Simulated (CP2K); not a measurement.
# AlNH2Cl (SMILES [NH2][Al][Cl]): AM1

Aim: the energy change on altering one bond length of AlNH2Cl at AM1, from 2 runs. 

The results are computed with CP2K 2026.2.

1 further run of the same task is left out (set aside as unsound or not needed).

## (1) The molecule

AlNH2Cl: 5 atoms, total charge 0, spin state doublet. As SMILES, `[NH2][Al][Cl]`. The coordinates come from a PBE0-D4/def2-TZVP relaxation. This is one conformer, not always the lowest.

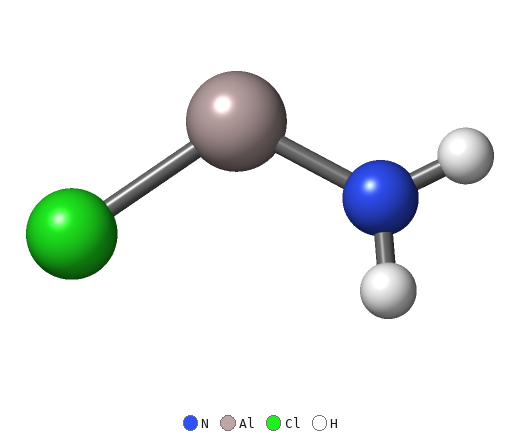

Viewed from a chosen angle; nitrogen blue, aluminium light grey, chlorine green, hydrogen white.

## (2) The energy at AM1

run.inp

```
&GLOBAL
  PROJECT_NAME run
  RUN_TYPE ENERGY
  PRINT_LEVEL MEDIUM
&END GLOBAL
&FORCE_EVAL
  METHOD QUICKSTEP
  &DFT
    MULTIPLICITY 2
    UKS T
    &QS
      METHOD AM1
      EPS_DEFAULT 1.0E-10
      &SE
        &COULOMB
          CUTOFF [angstrom] 50
          RC_RANGE [angstrom] 0
        &END COULOMB
        &EXCHANGE
          CUTOFF [angstrom] 50
          RC_RANGE [angstrom] 0
        &END EXCHANGE
      &END SE
    &END QS
    &POISSON
      PERIODIC NONE
      POISSON_SOLVER ANALYTIC
    &END POISSON
    &SCF
      SCF_GUESS ATOMIC
      EPS_SCF 1.0E-07
      MAX_SCF 40
      &OT
        MINIMIZER DIIS
        PRECONDITIONER FULL_SINGLE_INVERSE
      &END OT
      &OUTER_SCF
        EPS_SCF 1.0E-07
        MAX_SCF 10
      &END OUTER_SCF
    &END SCF
    &PRINT
      &MOMENTS
        PERIODIC F
        REFERENCE COM
        MAX_MOMENT 1
      &END MOMENTS
      &MO_CUBES
        NLUMO 5
        NHOMO -1
        WRITE_CUBE F
      &END MO_CUBES
      &HIRSHFELD OFF
      &END HIRSHFELD
    &END PRINT
  &END DFT
  &SUBSYS
    &CELL
      ABC 15.2 14.8 14.3
      PERIODIC NONE
    &END CELL
    &COORD
      N      6.743900     8.124900     7.001400
      Al     7.695900     7.371600     8.282500
      Cl     9.200300     6.013500     7.674200
      H      5.999700     8.786500     7.149900
      H      6.876700     7.945900     6.017500
    &END COORD
  &END SUBSYS
&END FORCE_EVAL
```

Command:

```sh
$ OMP_NUM_THREADS=1 cp2k.psmp -i run.inp > run.out 2>&1
```

Output:

```text
CP2K| version string:                                       CP2K version 2026.2
[...]
 GLOBAL| Method name                                                        CP2K
[...]
 GLOBAL| Run type                                                         ENERGY
[...]
                             - Atoms:                                          5
[...]
                             - Spherical basis functions:                     14
[...]
 Number of electrons:                                                          9
[...]
     1 OT DIIS     0.80E-01    0.0     0.21682269       -22.0517800234 -2.21E+01
[...]
    18 OT DIIS     0.80E-01    0.0     0.00000009       -24.2395448218 -1.33E-12
  *** SCF run converged in    18 steps ***
  Core-core repulsion energy [eV]:                            565.32158572856429
  Core Hamiltonian energy [eV]:                             -1084.45526911702223
  Two-electron integral energy [eV]:                         -280.91575052990294
  Electronic energy [eV]:                                   -1224.91314438197355
  Total energy [eV]:                                         -659.59155865340938
  Atomic reference energy [eV]:                               657.94283680614058
  Heat of formation [kcal/mol]:                               -38.02043203279043
[...]
 SE_DIPOLE| Moment [Debye]          2.20519620      -1.90494624       0.44768303
 SE_DIPOLE| Derivative [a.u.]       0.00000000       0.00000000       0.00000000
 *** WARNING in qs_scf_post_se.F:140 :: Printing of MO cube files not ***
 *** implemented for Semi-Empirical method.                           ***
 ENERGY| Total FORCE_EVAL ( QS ) energy [hartree]            -24.239544821770899
[...]
```

Run time: 1.4 s. Hardware: 1 thread of Intel Xeon 6975P-C (Granite Rapids), shared host; peak memory 0.19 GiB.

## (3) The distorted shape, same level

gas.inp

```
&FORCE_EVAL
  METHOD Quickstep
  &DFT
    MULTIPLICITY 2
    UKS T
    &QS
      METHOD AM1
      EPS_DEFAULT 1.0E-10
      &SE
        &COULOMB
          CUTOFF [angstrom] 50
          RC_RANGE [angstrom] 0
        &END COULOMB
        &EXCHANGE
          CUTOFF [angstrom] 50
          RC_RANGE [angstrom] 0
        &END EXCHANGE
      &END SE
    &END QS
    &POISSON
      PERIODIC NONE
      POISSON_SOLVER ANALYTIC
    &END POISSON
    &SCF
      SCF_GUESS ATOMIC
      EPS_SCF 1.0E-07
      MAX_SCF 40
      &OT
        MINIMIZER DIIS
        PRECONDITIONER FULL_SINGLE_INVERSE
      &END OT
      &OUTER_SCF
        EPS_SCF 1.0E-07
        MAX_SCF 10
      &END OUTER_SCF
    &END SCF
    &PRINT
      &MOMENTS
        PERIODIC F
        REFERENCE COM
        MAX_MOMENT 1
      &END MOMENTS
      &MO_CUBES
        NLUMO 5
        NHOMO -1
        WRITE_CUBE F
      &END MO_CUBES
      &HIRSHFELD OFF
      &END HIRSHFELD
    &END PRINT
  &END DFT
  &SUBSYS
    &CELL
      ABC 15.2 14.8 15.2
      PERIODIC NONE
    &END CELL
    &COORD
      N      6.743900     8.124900     7.943370
      Al     7.695900     7.371600     9.224470
      Cl     9.200300     6.013500     8.616170
      H      5.999700     8.786500     8.091870
      H      7.009506     7.766893     5.975529
    &END COORD
  &END SUBSYS
&END FORCE_EVAL
&GLOBAL
  PROJECT_NAME gas
  RUN_TYPE ENERGY
  PRINT_LEVEL MEDIUM
&END GLOBAL
```

Command:

```sh
$ OMP_NUM_THREADS=1 cp2k.psmp gas.inp > gas.out
```

Output:

```text
CP2K| version string:                                       CP2K version 2026.2
[...]
 GLOBAL| Method name                                                        CP2K
[...]
 GLOBAL| Run type                                                         ENERGY
[...]
                             - Atoms:                                          5
[...]
                             - Spherical basis functions:                     14
[...]
 Number of electrons:                                                          9
[...]
     1 OT DIIS     0.80E-01    0.0     0.21593940       -22.2296423841 -2.22E+01
[...]
    34 OT DIIS     0.80E-01    0.0     0.00000009       -24.0768568253 -9.24E-13
  *** SCF run converged in    34 steps ***
  Core-core repulsion energy [eV]:                            534.62321487728377
  Core Hamiltonian energy [eV]:                             -1066.26552781865553
  Two-electron integral energy [eV]:                         -247.04456038398305
  Electronic energy [eV]:                                   -1189.78780801064704
  Total energy [eV]:                                         -655.16459313336327
  Atomic reference energy [eV]:                               657.94283680614058
  Heat of formation [kcal/mol]:                                64.06782618083399
[...]
 SE_DIPOLE| Moment [Debye]          1.48858676      -1.36125897      -0.89693632
 SE_DIPOLE| Derivative [a.u.]       0.00000000       0.00000000       0.00000000
 *** WARNING in qs_scf_post_se.F:140 :: Printing of MO cube files not ***
 *** implemented for Semi-Empirical method.                           ***
 ENERGY| Total FORCE_EVAL ( QS ) energy [hartree]            -24.076856825328576
[...]
```

Wall time 1.6 s (1 thread of Intel Xeon 6975P-C (Granite Rapids), shared host); peak memory 0.18 GiB.

## (4) Summary of results

At AM1:

| quantity | value |
| --- | --- |
| first shape: total energy | -24.23954 Eh |
| first shape: dipole moment | 2.95 D |
| first shape: heat of formation | -38.0 kcal/mol |
| distorted shape: total energy | -24.07686 Eh |
| distorted shape: dipole moment | 2.21 D |
| distorted shape: heat of formation | 64.1 kcal/mol |
| energy change with the N1–H5 bond stretched from 1.009 to 2.018 Å | 4.427 eV |

In words: With the N1–H5 bond stretched from 1.009 to 2.018 Å the energy rises by 4.43 eV (427 kJ/mol). The first shape isn't relaxed at this level, so the change isn't measured from a minimum.
